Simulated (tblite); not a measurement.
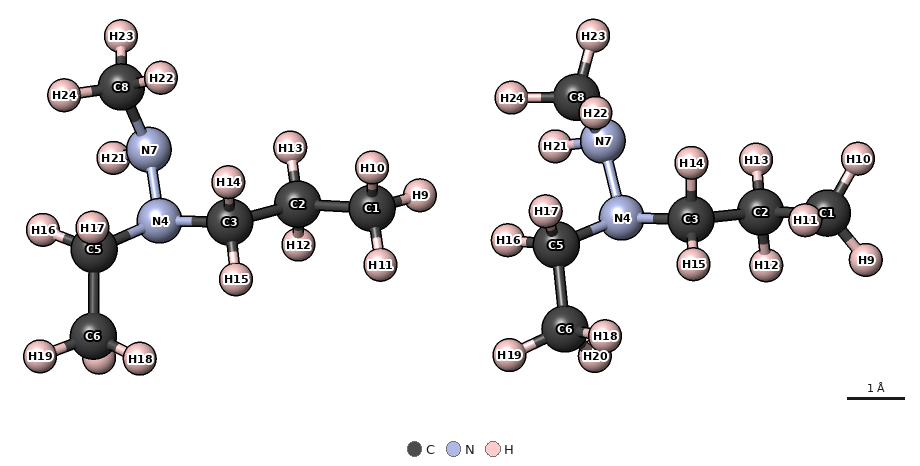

Two geometries of C₆H₁₆N₂, drawn at one scale. One is the start of a relaxation, the other its converged end. Style: ball-and-stick. Shown face on.

Level of theory: GFN2-xTB geometry optimisation, gas phase (tblite 0.8.0). 

> Which one is relaxed?

The left one is the relaxed one. Over 186 geometry steps the energy falls by 28.5 kcal/mol. The atom that moves furthest after the best rigid fit is H9 (1.23 Å). Largest moves by element: H 1.23 Å, C 0.41 Å, N 0.26 Å. Near-neighbour distances that change, for instance: N7–H21 1.066 → 1.017 Å, C8–H23 1.137 → 1.088 Å, C8–H24 1.146 → 1.099 Å, C2–H12 1.133 → 1.090 Å. Among the angles between lasting bonds that change: C5–N4–N7 103.9° → 115.4°, N7–C8–H22 118.9° → 109.0°, H12–C2–H13 116.6° → 107.7°. Groups turn about C1–C2 by about 55°, N7–C8 by about 35°, N4–C5 by about 20°. Cost: 1.4 s on 1 thread of Arm Neoverse V1, with other jobs on the host.
